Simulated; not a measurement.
# Ge3Br: a trial structure relaxed

Where does Ge3Br go from the start given, anti-ReO3 type (Pm-3m, No. 221)?

Method: DFT PBE, scalar-relativistic, plane waves, PAW.

1 further run of the same task is left out (it didn't finish).

## (1) The system as given

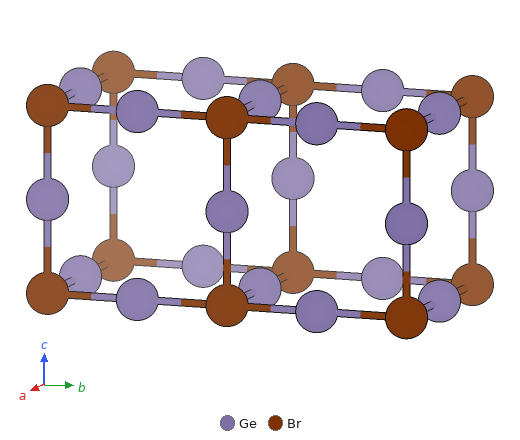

The starting structure, seen slightly off an axis (germanium purple, bromine brown). 1×2×1 cells are drawn. Atoms on the faces are drawn again on the opposite ones.

As a file:

```xyz
4
Lattice="4.7131 0.0000 0.0000 0.0000 4.7131 0.0000 0.0000 0.0000 4.7131" Properties=species:S:1:pos:R:3 pbc="T T T"
Ge    2.3565    0.0000    0.0000
Ge    0.0000    2.3565    0.0000
Ge    0.0000    0.0000    2.3565
Br    0.0000    0.0000    0.0000
```

## (2) Probe: one point at the start

The input, input.yaml:

```yaml
crystal:
  lattice:
    - [4.7130537113, 0.0, 0.0]
    - [0.0, 4.7130537113, 0.0]
    - [0.0, 0.0, 4.7130537113]
  atoms:
    - { symbol: Ge, position: [0.5, 0.0, 0.0] }
    - { symbol: Ge, position: [0.0, 0.5, 0.0] }
    - { symbol: Ge, position: [0.0, 0.0, 0.5] }
    - { symbol: Br, position: [0.0, 0.0, 0.0] }
basis:
  ecutwfc: 420
kpoints:
  mp_grid: { grid: [4, 4, 4] }
hamiltonian:
  xc: pbe
scf:
  occupations: { method: gaussian, width: 0.1 }
  lower_state_search: "off"
output:
  forces: true
  stress: true
  eigenvalues: true
```

Launch:

```bash
dft run input.yaml --threads 1 --pin off --max-ram 2560MiB --backend cpu --events-out ev --progress --plain --runs-dir out
```

The log of the run (excerpt; [...] marks lines left out):

```text
[...]
SCF converged after 8 iterations
Free energy (F): -15660.446069 eV
[...]
E sigma→0 (E₀):  -15660.430760 eV
Entropy (-TS):   -0.030618 eV (-7.654 meV/atom)
Fermi energy:    7.045781 eV
[...]
--- Forces (eV/Å), atoms counted from 1 ---
  atom   1  Ge    -0.00000000    -0.00000000     0.00000000
  atom   2  Ge     0.00000000    -0.00000000     0.00000000
  atom   3  Ge     0.00000000     0.00000000     0.00000000
  atom   4  Br    -0.00000000     0.00000000     0.00000000
[...]
--- Stress (GPa, compression-positive) ---
       21.326088       0.000000       0.000000
        0.000000      21.326088       0.000000
        0.000000       0.000000      21.326088
  P = ⅓ Tr σ = 21.3261 GPa (213.261 kbar)
--- Band table (eV; the first three rows and the last of 10) ---
[...]
```

Run time: 2.7 s. Hardware: 1 thread of Arm Neoverse V1, shared host; peak memory 0.33 GiB.

Read-out: pressure 21.3 GPa, largest force 0.00 eV/Å, gap on this mesh none (metal). Stress or forces are large, so a loose relaxation on a coarse mesh comes first.

## (3) Coarse relaxation

Changes to input.yaml since step 2:

```diff
@@ -23 +23,6 @@
   eigenvalues: true
+relax:
+  adjacent_minimum: "off"
+  f_tol: 0.04
+  max_steps: 70
+  cell: { stress_tol: 0.4 }
```

Launch:

```bash
dft run input.yaml --threads 1 --pin off --max-ram 2560MiB --backend cpu --events-out ev --progress --plain --runs-dir out
```

The log of the run:

```text
Warning: RAYON_NUM_THREADS=1 ignored (pool sized by the plan → 1); use --threads N
Engine: dft, aarch64-unknown-linux-gnu
Pseudopotentials: kind: paw
Pseudopotential: Ge, paw, valence charge 14, recommended cutoff 420 eV (normal), Ge.paw
Pseudopotential: Br, paw, valence charge 7, recommended cutoff 420 eV (normal), Br.paw
Functional definition: PBE
  parameter kappa = 0.804
  parameter beta = 0.06672455060314922
  exchange = pbe_x(kappa = kappa, mu = beta*pi^2/3)
  correlation = pbe_c(beta = beta)
Crystal: 4 atoms, lattice volume = 104.690 Å³
Basis set: ecut = 420 eV, 2103 PW (Γ), exchange–correlation on 64×64×64 points (8 copies of the dense FFT grid, shifted against one another)
Bands: 30, of which v1, the nominal top of the filled ones, is band 25 counted from 1 (24 counted from 0)
Symmetry: 48 space group operations
Space group: Pm-3m (ITA 221), of the structure as read, at distance tolerance 4.7e-5 Å
k-points: 10 of 64
Non-local potential: Ge, projectors of the file, l = 0: 2, l = 1: 2, l = 2: 3, l = 3: 1
Non-local potential: Br, projectors of the file, l = 0: 2, l = 1: 2, l = 2: 2
PAW form: soft (Blöchl's): semilocal exchange-correlation on the pseudo side does not see the compensation charge
PAW one-centre angular grid: Ge, 590 points (default); XC on 64 Gauss nodes
PAW one-centre angular grid: Br, 110 points (default); XC on 64 Gauss nodes
Initial density: superposition of atomic densities (neutral atoms: chi_scale 0, normalization atom), corrected by the library's trained network
Initial wavefunctions: pseudopotential atomic-orbital guess
Functional: x = pbe(κ = 0.804, μ = 0.2195149727645171), c = pbe(β = 0.06672455060314922)
SCF iter   1: F=—  HF=-15660.500845 eV  |F-HF|=—  |Δ(HF+E_count)|=         —  Δρ=7.07e-3  dr2=1.64e-1  ethr=1.77e-3  ⟨swp⟩=6.5  Hψ=1262  notcnv=0
preconditioner: auto → LDOS  [metal: Δε(μ)=0.098 eV  Ē_g=20.434 eV  σ=0.100 eV  W_gap=0.48  n_scr=26 (ndim 8)  ℏωp=25.4 eV  f_vac=0.093  D(μ)=4.76/eV (n_scr^D=32)  β→1.0]
SCF iter   2: F=—  HF=-15660.453368 eV  |F-HF|=—  |Δ(HF+E_count)|=   4.75e-2  Δρ=3.32e-3  dr2=2.88e-2  ethr=3.35e-4  ⟨swp⟩=2.0  Hψ=472  notcnv=0  defer=5
SCF iter   3: F=—  HF=-15660.452198 eV  |F-HF|=—  |Δ(HF+E_count)|=   1.17e-3  Δρ=2.72e-3  dr2=4.33e-3  ethr=5.89e-5  ⟨swp⟩=2.0  Hψ=574  notcnv=0  defer=5
SCF iter   4: F=—  HF=-15660.445615 eV  |F-HF|=—  |Δ(HF+E_count)|=   6.58e-3  Δρ=5.41e-4  dr2=1.39e-4  ethr=8.84e-6  ⟨swp⟩=2.0  Hψ=541  notcnv=0  defer=5
SCF iter   5: F=—  HF=-15660.445911 eV  |F-HF|=—  |Δ(HF+E_count)|=   2.96e-4  Δρ=1.09e-4  dr2=1.09e-5  ethr=2.85e-7  ⟨swp⟩=3.0  Hψ=615  notcnv=0  defer=5
SCF iter   6: F=—  HF=-15660.446067 eV  |F-HF|=—  |Δ(HF+E_count)|=   1.56e-4  Δρ=2.83e-5  dr2=1.51e-6  ethr=2.23e-8  ⟨swp⟩=2.0  Hψ=541  notcnv=0  defer=5
SCF iter   7: F=—  HF=-15660.446069 eV  |F-HF|=—  |Δ(HF+E_count)|=   1.99e-6  Δρ=7.68e-6  dr2=1.31e-7  ethr=3.08e-9  ⟨swp⟩=3.3  Hψ=590  notcnv=0  defer=5
SCF iter   8: F=-15660.446069 eV  HF=-15660.446069 eV  |F-HF|=2.05e-9  |Δ(HF+E_count)|=   1.58e-7  Δρ=1.89e-6  dr2=3.81e-9  ethr=2.04e-10  ⟨swp⟩=7.8  Hψ=1145  notcnv=0
SCF 1 converged in 8 iterations: F = -15660.446069 eV  dr2 = 3.81e-9
relax step   1: F+E_penalty+E_count = -15660.44606914 eV  Δ(F+E_penalty+E_count) = +0.000e0 eV  max|allowed force component| = 8.296e-29 eV/Å  Δτ_max = 0.0000 Å  P = +21.326 GPa  Ω = 104.690 Å³  (8 SCF iters, dr2 threshold 1.00e-7 eV, accepted)
Crystal: 4 atoms, lattice volume = 120.760 Å³
Basis set: ecut = 420 eV, 2373 PW (Γ), exchange–correlation on 64×64×64 points (8 copies of the dense FFT grid, shifted against one another)
Initial density: handed on by an earlier stage of this run
Initial wavefunctions: those handed on with the density
iter 1 solved again at ethr=1.38e-5 eV; its pass at ethr=3.10e-3 eV (dr2=6.77e-3 eV) is discarded
SCF iter   1: F=—  HF=-15661.955947 eV  |F-HF|=—  |Δ(HF+E_count)|=         —  Δρ=2.13e-3  dr2=6.26e-3  ethr=1.38e-5  ⟨swp⟩=2.8  Hψ=1804  notcnv=0
preconditioner: auto → LDOS  [metal: Δε(μ)=0.013 eV  Ē_g=7.324 eV  σ=0.100 eV  W_gap=0.07  n_scr=26 (ndim 8)  ℏωp=13.9 eV  f_vac=0.128  D(μ)=7.79/eV (n_scr^D=80)  β→1.0]
SCF iter   2: F=—  HF=-15661.954561 eV  |F-HF|=—  |Δ(HF+E_count)|=   1.39e-3  Δρ=8.26e-4  dr2=7.33e-4  ethr=1.28e-5  ⟨swp⟩=2.0  Hψ=546  notcnv=0
SCF iter   3: F=—  HF=-15661.955384 eV  |F-HF|=—  |Δ(HF+E_count)|=   8.23e-4  Δρ=6.38e-4  dr2=4.94e-4  ethr=1.50e-6  ⟨swp⟩=2.0  Hψ=546  notcnv=0
SCF iter   4: F=—  HF=-15661.955061 eV  |F-HF|=—  |Δ(HF+E_count)|=   3.23e-4  Δρ=2.25e-4  dr2=9.27e-5  ethr=1.01e-6  ⟨swp⟩=2.0  Hψ=546  notcnv=0
SCF iter   5: F=—  HF=-15661.955298 eV  |F-HF|=—  |Δ(HF+E_count)|=   2.37e-4  Δρ=4.23e-5  dr2=3.76e-6  ethr=1.89e-7  ⟨swp⟩=2.0  Hψ=388  notcnv=0
SCF iter   6: F=—  HF=-15661.955303 eV  |F-HF|=—  |Δ(HF+E_count)|=   4.95e-6  Δρ=1.42e-5  dr2=4.19e-7  ethr=7.67e-9  ⟨swp⟩=2.2  Hψ=390  notcnv=0
SCF iter   7: F=-15661.955303 eV  HF=-15661.955303 eV  |F-HF|=4.47e-9  |Δ(HF+E_count)|=   3.66e-7  Δρ=5.09e-6  dr2=6.34e-8  ethr=8.16e-10  ⟨swp⟩=5.8  Hψ=1160  notcnv=0
SCF 2 converged in 7 iterations: F = -15661.955303 eV  dr2 = 6.34e-8
relax step   2: F+E_penalty+E_count = -15661.95530327 eV  Δ(F+E_penalty+E_count) = -1.509e0 eV  max|allowed force component| = 1.828e-29 eV/Å  Δτ_max = 0.0000 Å  P = +9.896 GPa  Ω = 120.760 Å³  energy of the carried Pulay correction = -2.191e-3 eV  (7 SCF iters, dr2 threshold 4.00e-7 eV, accepted)
Crystal: 4 atoms, lattice volume = 138.395 Å³
Basis set: ecut = 420 eV, 2721 PW (Γ), exchange–correlation on 64×64×64 points (8 copies of the dense FFT grid, shifted against one another)
iter 1 solved again at ethr=3.07e-5 eV; its pass at ethr=3.10e-3 eV (dr2=1.50e-2 eV) is discarded
SCF iter   1: F=—  HF=-15662.620162 eV  |F-HF|=—  |Δ(HF+E_count)|=         —  Δρ=2.41e-3  dr2=1.46e-2  ethr=3.07e-5  ⟨swp⟩=1.8  Hψ=1736  notcnv=0
preconditioner: auto → LDOS  [metal: Δε(μ)=0.034 eV  Ē_g=6.915 eV  σ=0.100 eV  W_gap=0.18  n_scr=26 (ndim 8)  ℏωp=13.0 eV  f_vac=0.147  D(μ)=7.57/eV (n_scr^D=80)  β→1.0]
SCF iter   2: F=—  HF=-15662.616001 eV  |F-HF|=—  |Δ(HF+E_count)|=   4.16e-3  Δρ=1.21e-3  dr2=2.25e-3  ethr=2.97e-5  ⟨swp⟩=2.0  Hψ=546  notcnv=0
SCF iter   3: F=—  HF=-15662.616096 eV  |F-HF|=—  |Δ(HF+E_count)|=   9.49e-5  Δρ=8.65e-4  dr2=1.29e-3  ethr=4.60e-6  ⟨swp⟩=2.0  Hψ=548  notcnv=0
SCF iter   4: F=—  HF=-15662.615289 eV  |F-HF|=—  |Δ(HF+E_count)|=   8.07e-4  Δρ=2.42e-4  dr2=1.33e-4  ethr=2.63e-6  ⟨swp⟩=2.0  Hψ=548  notcnv=0
SCF iter   5: F=—  HF=-15662.615611 eV  |F-HF|=—  |Δ(HF+E_count)|=   3.22e-4  Δρ=3.43e-5  dr2=1.02e-6  ethr=2.71e-7  ⟨swp⟩=2.0  Hψ=388  notcnv=0
SCF iter   6: F=-15662.615614 eV  HF=-15662.615614 eV  |F-HF|=1.08e-7  |Δ(HF+E_count)|=   2.49e-6  Δρ=5.35e-6  dr2=7.97e-8  ethr=8.16e-10  ⟨swp⟩=7.2  Hψ=1447  notcnv=0
SCF 3 converged in 6 iterations: F = -15662.615614 eV  dr2 = 7.97e-8
relax step   3: F+E_penalty+E_count = -15662.61561368 eV  Δ(F+E_penalty+E_count) = -6.603e-1 eV  max|allowed force component| = 1.666e-29 eV/Å  Δτ_max = 0.0000 Å  P = +2.779 GPa  Ω = 138.395 Å³  energy of the carried Pulay correction = -4.266e-3 eV  (6 SCF iters, dr2 threshold 4.00e-7 eV, accepted)
[... 11 lines left out ...]
relax step   4: F+E_penalty+E_count = -15662.69641665 eV  Δ(F+E_penalty+E_count) = -8.080e-2 eV  max|allowed force component| = 2.212e-29 eV/Å  Δτ_max = 0.0000 Å  P = +0.428 GPa  Ω = 146.748 Å³  energy of the carried Pulay correction = -5.149e-3 eV  (6 SCF iters, dr2 threshold 4.00e-7 eV, accepted)
[... 10 lines left out ...]
relax step   5: F+E_penalty+E_count = -15662.69850610 eV  Δ(F+E_penalty+E_count) = -2.089e-3 eV  max|allowed force component| = 9.721e-30 eV/Å  Δτ_max = 0.0000 Å  P = -0.010 GPa  Ω = 148.502 Å³  energy of the carried Pulay correction = -5.327e-3 eV  (5 SCF iters, dr2 threshold 4.00e-7 eV, accepted)
[... 14 lines left out ...]
relax step   6: F+E_penalty+E_count = -15662.76603497 eV  Δ(F+E_penalty+E_count) = -6.753e-2 eV  max|allowed force component| = 5.785e-30 eV/Å  Δτ_max = 0.0000 Å  P = +0.912 GPa  Ω = 148.502 Å³  stress off target by 9.12e-1 GPa  SCF on the basis re-selected at this cell (its energy is not comparable with the rows above)  (8 SCF iters)
[... 10 lines left out ...]
relax step   7: F+E_penalty+E_count = -15662.77971535 eV  Δ(F+E_penalty+E_count) = -1.368e-2 eV  max|allowed force component| = 4.391e-29 eV/Å  Δτ_max = 0.0000 Å  P = +0.319 GPa  Ω = 152.228 Å³  energy of the carried Pulay correction = -3.694e-4 eV  (5 SCF iters, dr2 threshold 4.00e-7 eV, accepted)
iter 1 solved again at ethr=1.66e-7 eV; its pass at ethr=3.10e-3 eV (dr2=8.12e-5 eV) is discarded
SCF iter   1: F=—  HF=-15662.751993 eV  |F-HF|=—  |Δ(HF+E_count)|=         —  Δρ=6.62e-4  dr2=3.55e-5  ethr=1.66e-7  ⟨swp⟩=3.4  Hψ=2136  notcnv=0
preconditioner: auto → LDOS  [metal: Δε(μ)=0.053 eV  Ē_g=6.573 eV  σ=0.100 eV  W_gap=0.29  n_scr=26 (ndim 8)  ℏωp=12.4 eV  f_vac=0.160  D(μ)=8.00/eV (n_scr^D=80)  β→1.0]
SCF iter   2: F=—  HF=-15662.779983 eV  |F-HF|=—  |Δ(HF+E_count)|=   2.80e-2  Δρ=5.19e-5  dr2=9.49e-6  ethr=7.25e-8  ⟨swp⟩=2.9  Hψ=434  notcnv=0
SCF iter   3: F=—  HF=-15662.779942 eV  |F-HF|=—  |Δ(HF+E_count)|=   4.11e-5  Δρ=3.27e-5  dr2=1.89e-6  ethr=1.94e-8  ⟨swp⟩=2.3  Hψ=583  notcnv=0
SCF iter   4: F=—  HF=-15662.780003 eV  |F-HF|=—  |Δ(HF+E_count)|=   6.11e-5  Δρ=1.65e-5  dr2=7.63e-7  ethr=3.87e-9  ⟨swp⟩=2.0  Hψ=546  notcnv=0
SCF iter   5: F=—  HF=-15662.780006 eV  |F-HF|=—  |Δ(HF+E_count)|=   3.18e-6  Δρ=5.21e-6  dr2=5.97e-8  ethr=1.56e-9  ⟨swp⟩=2.4  Hψ=553  notcnv=0
SCF iter   6: F=-15662.780008 eV  HF=-15662.780008 eV  |F-HF|=9.23e-9  |Δ(HF+E_count)|=   1.89e-6  Δρ=8.32e-7  dr2=2.13e-9  ethr=5.22e-12  ⟨swp⟩=3.7  Hψ=1120  notcnv=0
SCF 8 converged in 6 iterations: F = -15662.780008 eV  dr2 = 2.13e-9
relax step   8: F+E_penalty+E_count = -15662.78000810 eV  Δ(F+E_penalty+E_count) = -2.928e-4 eV  max|allowed force component| = 4.424e-29 eV/Å  Δτ_max = 0.0000 Å  P = +0.313 GPa  Ω = 152.228 Å³  stress off target by 3.13e-1 GPa  SCF on the basis re-selected at this cell (its energy is not comparable with the rows above)  (6 SCF iters)
basis re-selected at this cell: Δ(F+E_penalty+E_count) = -2.928e-4 eV, ΔP = -0.006 GPa vs the last step (what re-selecting the basis moved, of the pressure what is left beyond the Pulay correction that the steps carried, after the strain that the cell walked since its last selection, with what the two solves' SCF thresholds leave and, on support functions, any second-order correction that the steps lacked; it is no measure of the basis error at this ecutwfc). This SCF's stress stands 3.13e-1 GPa from its target on what of the cell is left free (relax.cell.stress_tol is 4.00e-1 GPa) and its largest allowed force component is 4.42e-29 eV/Å (relax.f_tol is 4.00e-2 eV/Å): within both
SCF converged after 6 iterations
Free energy (F): -15662.780008 eV
Harris-Foulkes:  -15662.780008 eV  (|F-HF|=9.23e-9)
Internal energy: -15662.740254 eV  (E = F + TS)
E sigma→0 (E₀):  -15662.760131 eV
Entropy (-TS):   -0.039754 eV (-9.938 meV/atom)
Fermi energy:    3.679072 eV
--- Per-component energies (eV) ---
  E_band       = -708.432861
  E_kinetic    = 456.349138
  E_local      = -9167.891067  (includes V_loc(G=0)·N_el)
  E_nonlocal   = 1309.294163
  E_hartree    = 3949.776053
  E_xc         = -484.878764
  E_vxc        = -288.165025  (∫ρ·V_xc dr)
  E_paw        = -8288.533286  (= ΣΔE_a)
  E_vpaw       = -917.575000  (= ΣTr[D̂ρ^β])
  E_aug_tail   = 0.000987  (compensation charges beyond the density's cutoff)
  E_ewald      = -3436.857477
  E_smearing   = -0.039754  (= −TS)
  E_closure    = -0.000000  (closes the sum)
  Σ components = -15662.780008   (vs F -15662.780008, Δ=0.00e0)
--- Forces (eV/Å), atoms counted from 1 ---
  atom   1  Ge     0.00000000    -0.00000000    -0.00000000
  atom   2  Ge     0.00000000    -0.00000000     0.00000000
  atom   3  Ge     0.00000000     0.00000000    -0.00000000
  atom   4  Br    -0.00000000     0.00000000    -0.00000000
  max |Σ_I F_I| component: 5.86e-29 eV/Å
--- Stress (GPa, compression-positive) ---
        0.312811      -0.000000       0.000000
       -0.000000       0.312811       0.000000
        0.000000       0.000000       0.312811
  P = ⅓ Tr σ = 0.3128 GPa (3.128 kbar)
--- Band table (eV; the first three rows and the last of 10) ---
  k-point 0: bands = ["-21.9007", "-21.8697", "-21.8697", "-21.8261", "-21.8261", "-21.8261", "-21.8121", "-21.8121", "-21.8121", "-21.6968", "-21.6968", "-21.6948", "-21.6948", "-21.6948", "-21.6903", "-14.3904", "-4.4052", "-3.9383", "-3.9383", "-3.5459", "-3.5459", "-3.5459", "4.0398", "4.0398", "4.0398", "4.6128", "4.6128", "4.6128", "7.5007", "8.1164"]
  k-point 1: bands = ["-21.8962", "-21.8722", "-21.8697", "-21.8260", "-21.8241", "-21.8241", "-21.8142", "-21.8142", "-21.8121", "-21.6968", "-21.6960", "-21.6948", "-21.6948", "-21.6948", "-21.6911", "-14.3786", "-5.4119", "-4.2279", "-3.9185", "-3.5068", "-3.5068", "-1.4438", "3.5892", "3.7183", "3.7183", "4.2415", "4.3954", "4.3954", "6.2850", "8.2331"]
  k-point 2: bands = ["-21.8904", "-21.8759", "-21.8697", "-21.8260", "-21.8193", "-21.8193", "-21.8191", "-21.8191", "-21.8121", "-21.6968", "-21.6948", "-21.6948", "-21.6948", "-21.6946", "-21.6924", "-14.3665", "-5.9436", "-4.2116", "-3.8984", "-3.4663", "-3.4663", "0.4949", "3.2762", "3.3502", "3.3502", "3.8567", "3.9389", "4.3744", "4.3744", "8.3681"]
  k-point 9: bands = ["-21.8764", "-21.8764", "-21.8764", "-21.8205", "-21.8205", "-21.8205", "-21.8178", "-21.8178", "-21.8178", "-21.6972", "-21.6944", "-21.6944", "-21.6944", "-21.6936", "-21.6936", "-14.3215", "-5.8121", "-5.8121", "-5.8121", "0.5840", "0.5840", "0.5840", "1.5890", "1.5890", "1.5890", "3.7028", "4.0682", "4.0682", "6.3145", "6.3145"]
--- Relaxed structure (6 steps of the walk, 6 accepted, 2 SCFs on fresh bases) ---
  F+E_penalty+E_count = -15662.78000810 eV   max|allowed force component| = 4.424e-29 eV/Å   (the final SCF, on the basis selected at the relaxed cell)
  cell:  # Å, volume = 152.2279 Å³
    - [5.339469208402152, -1.717287533745285e-33, 1.861732279574328e-33]
    - [5.296307347064898e-34, 5.339469208402152, 5.135813185032629e-34]
    - [5.456801509097168e-33, 5.135813185032629e-34, 5.339469208402152]
  atoms:
    - { symbol: Ge, position: [0.5000000000000001, 4.8355423902649296e-34, -6.129560776392709e-35] }
    - { symbol: Ge, position: [-7.08304800826963e-34, 0.5000000000000001, -1.4302308478247386e-34] }
    - { symbol: Ge, position: [-4.3587987743160595e-34, 2.0431869254220126e-35, 0.5000000000000001] }
    - { symbol: Br, position: [9.807297242222197e-34, -9.602978549678144e-34, 1.8388682329173793e-34] }
```

Run time: 20 s. Hardware: 1 thread of Arm Neoverse V1, shared host; peak memory 0.37 GiB.

Step by step:

```csv
step,E - E(step 1) (eV/cell),largest force component (eV/Å),pressure (GPa),volume (Å³)
1,0.0000,0.0000,21.33,104.69
2,-1.5092,0.0000,9.90,120.76
3,-2.1695,0.0000,2.78,138.40
4,-2.2503,0.0000,0.43,146.75
5,-2.2524,0.0000,-0.01,148.50
6,-2.3200,0.0000,0.91,148.50
7,-2.3336,0.0000,0.32,152.23
8,-2.3339,0.0000,0.31,152.23
```

Step 1 is the start. Steps 6, 8 each repeat the geometry before them on a plane-wave basis chosen anew, so the energy can jump there without any move.

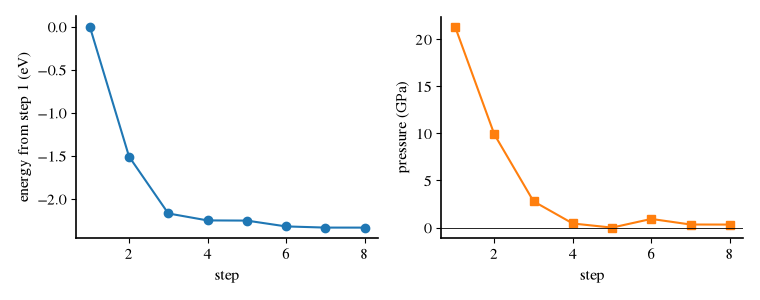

Energy and pressure along the relaxation.

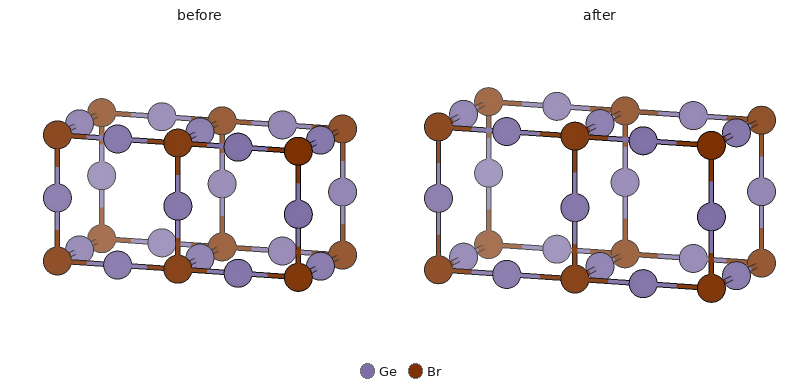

The structure before (left) and after (right) the relaxation, drawn at the same scale.

|  | before | after | change |
| --- | --- | --- | --- |
| a (Å) | 4.713 | 5.339 | +13.3 % |
| b (Å) | 4.713 | 5.339 | +13.3 % |
| c (Å) | 4.713 | 5.339 | +13.3 % |
| volume (Å³/atom) | 26.17 | 38.06 | +45.4 % |
| shortest distance (Å) | 2.357 | 2.670 | +13.3 % |
| space group (0.01 Å) | Pm-3m | Pm-3m | same |

The run keeps the 48 symmetry operations of the start, so it could not have lowered the symmetry.

## (4) The relaxation

The input, input.yaml:

```yaml
crystal:
  lattice:
    - [5.3394692084, 0.0, 0.0]
    - [0.0, 5.3394692084, 0.0]
    - [0.0, 0.0, 5.3394692084]
  atoms:
    - { symbol: Ge, position: [0.5, 0.0, 0.0] }
    - { symbol: Ge, position: [0.0, 0.5, 0.0] }
    - { symbol: Ge, position: [0.0, 0.0, 0.5] }
    - { symbol: Br, position: [0.0, 0.0, 0.0] }
basis:
  ecutwfc: 420
kpoints:
  mp_grid: { grid: [10, 10, 10] }
hamiltonian:
  xc: pbe
scf:
  occupations: { method: gaussian, width: 0.1 }
output:
  forces: true
  stress: true
  eigenvalues: true
relax:
  adjacent_minimum: "off"
  f_tol: 0.01
  max_steps: 80
  cell: { stress_tol: 0.05 }
```

Launch:

```bash
dft run input.yaml --threads 1 --pin off --max-ram 2560MiB --backend cpu --events-out ev --progress --plain --runs-dir out
```

The log of the run (excerpt; [...] marks lines left out):

```text
Warning: RAYON_NUM_THREADS=1 ignored (pool sized by the plan → 1); use --threads N
[...]
[... 4 set-up lines as earlier in the session ...]
[...]
Crystal: 4 atoms, lattice volume = 152.228 Å³
[...]
  cell:  # Å, volume = 149.8084 Å³
    - [5.31103004948559, 5.135813185032629e-34, -1.2839532962581572e-34]
    - [4.49383653690355e-34, 5.31103004948559, 0.0]
    - [-1.2839532962581572e-34, 0.0, 5.31103004948559]
  atoms:
    - { symbol: Ge, position: [0.5, 6.252131209847664e-47, -1.46921876113768e-47] }
    - { symbol: Ge, position: [3.7926531236208256e-47, 0.5, 7.176135564861425e-48] }
    - { symbol: Ge, position: [-5.805244950320249e-48, 1.1721021422606993e-46, 0.5] }
    - { symbol: Br, position: [-5.96302693365866e-46, 5.843424674244304e-47, -2.5629055588790803e-47] }
```

Wall time 57 s (1 thread of Arm Neoverse V1, shared host); peak memory 0.49 GiB.

Relaxation path:

| step | energy from step 1 (eV/cell) | largest force component (eV/Å) | pressure (GPa) | volume (Å³) |
| --- | --- | --- | --- | --- |
| 1 | 0.0000 | 0.0000 | -0.37 | 152.23 |
| 2 | -0.0030 | 0.0000 | -0.06 | 150.19 |
| 3 | -0.0031 | 0.0000 | 0.00 | 149.81 |
| 4 | -0.0029 | 0.0000 | 0.00 | 149.81 |

Step 1 is the start. Step 4 repeats the geometry before it on a plane-wave basis chosen anew for that cell, so its energy need not be comparable with the rows above.

|  | before | after | change |
| --- | --- | --- | --- |
| a (Å) | 5.339 | 5.311 | -0.5 % |
| b (Å) | 5.339 | 5.311 | -0.5 % |
| c (Å) | 5.339 | 5.311 | -0.5 % |
| volume (Å³/atom) | 38.06 | 37.45 | -1.6 % |
| shortest distance (Å) | 2.670 | 2.656 | -0.5 % |
| space group (0.01 Å) | Pm-3m | Pm-3m | same |

The run keeps the 48 symmetry operations of the start, so it could not have lowered the symmetry.

(Part 1 of 2 ends here.)
